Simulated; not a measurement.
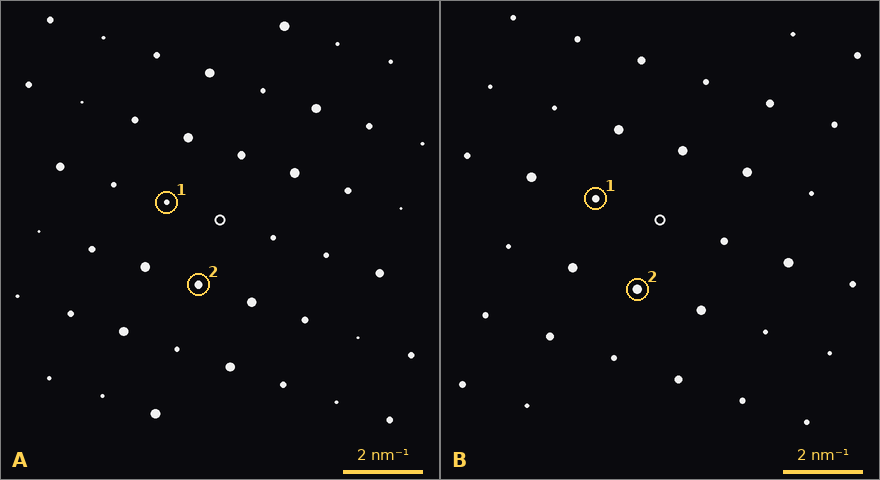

Kinematic electron diffraction patterns (200 kV, B = 0.5 Å², same scale) along [110] of the run's own cell, for the start and the end of one relaxation of Si2H2Br7 with the program, DFT, PAW plane waves, pbesol. k mesh 3×3×4. The start is a generated model structure, and the relaxation ends in the nearest stationary point of its symmetry, not necessarily the ground state. Spot 1 is 0 0 -1 and spot 2 is -1 1 0 in both.

Start structure:

```
Br H Si
1.0
     4.15450    5.42903    0.00000
     4.15450   -5.42903    0.00000
     1.32231    0.00000   -5.83431
Br H Si
7 2 2
Direct
  0.39340 0.07820 0.78630
  0.92180 0.60660 0.21370
  0.60660 0.92180 0.21370
  0.07820 0.39340 0.78630
  0.00000 0.00000 0.50000
  0.39340 0.39340 0.27920
  0.60660 0.60660 0.72080
  0.30944 0.69056 0.00000
  0.69056 0.30944 0.00000
  0.22379 0.22379 0.59156
  0.77621 0.77621 0.40844
```

**Which pattern belongs to the start structure, and which to the relaxed one?**

B is the start: its cell gives d(1) = 5.834 Å, d(2) = 5.429 Å and an angle of 90.0°. A is the relaxed structure, with d(1) = 7.044 Å (+20.7 %), d(2) = 5.799 Å (+6.8 %) and 90.0°.

**Name reflections whose intensity changes strongly on relaxation.**

0 0 2 goes from 100 to 7.9 % of the strongest spot; 0 0 1 goes from 30 to 5.9 % of the strongest spot; 1 -1 2 goes from 5.2 to 23 % of the strongest spot.

**What did the relaxation do to the structure and the energy?**

The volume changed by +74.8 % to 41.83 Å³ an atom; with the mean shift removed, the atoms moved by up to 1.83 Å relative to the cell; the space group stayed C2/m (No. 12); the free energy fell by 760 meV an atom. Relaxed cell: a = 8.084 Å, b = 8.084 Å, c = 7.063 Å, α = 87.02°, β = 87.02°, γ = 91.68°.

The run behind this (11 atoms in its input) needed 5.6 min of wall time on 2 threads of Arm Neoverse V1. Command: `dft run input.yaml --threads 2 --pin off --max-ram 3584MiB --backend cpu --events-out ev --progress --plain --runs-dir out`. The host was shared, so the time is rough. The program was a development build.
